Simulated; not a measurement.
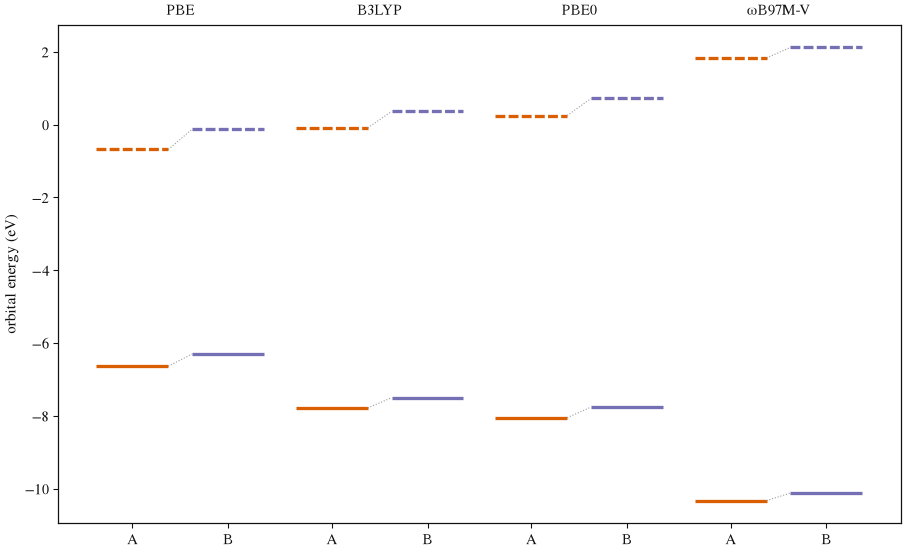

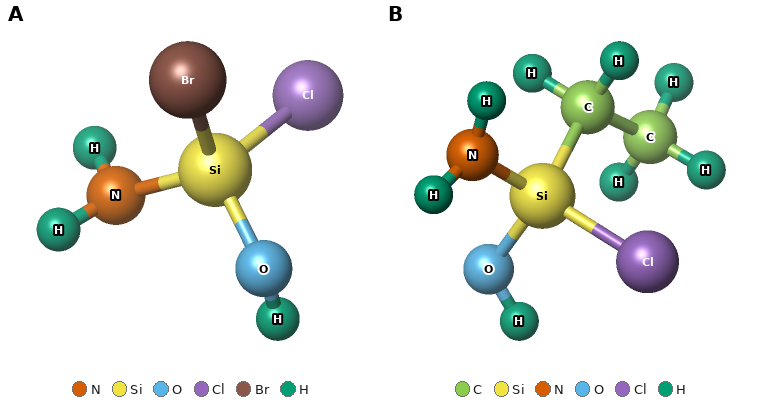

One change: A, SiNH₃OBrCl (SMILES N[Si@@](O)(Cl)Br), becomes B, C₂H₈ClNOSi (SMILES CC[Si@@](N)(O)Cl). Br on Si is replaced by C₂H₅. HOMO (solid) and LUMO (dashed) computed in def2-TZVPP at PBE0-D4/def2-TZVP geometries, both minima by their frequencies, gas phase. Empty levels above zero depend strongly on the basis.

Q: What does the change do to HOMO and LUMO?

A: PBE: the HOMO rises by 0.34 eV, the LUMO rises by 0.56 eV, and the separation goes from 5.95 to 6.17 eV. B3LYP: the HOMO rises by 0.28 eV, the LUMO rises by 0.45 eV, and the separation goes from 7.69 to 7.86 eV. PBE0: the HOMO rises by 0.29 eV, the LUMO rises by 0.47 eV, and the separation goes from 8.30 to 8.48 eV. ωB97M-V: the HOMO rises by 0.21 eV, the LUMO rises by 0.29 eV, and the separation goes from 12.16 to 12.24 eV.

Q: Do the functionals agree on the effect?

A: They agree on the direction for both levels; the HOMO shift lies between 0.21 and 0.34 eV and the LUMO shift between 0.29 and 0.56 eV, while the separations themselves differ by up to 6.2 eV between functionals.

Caveats: one conformer of each flexible molecule.
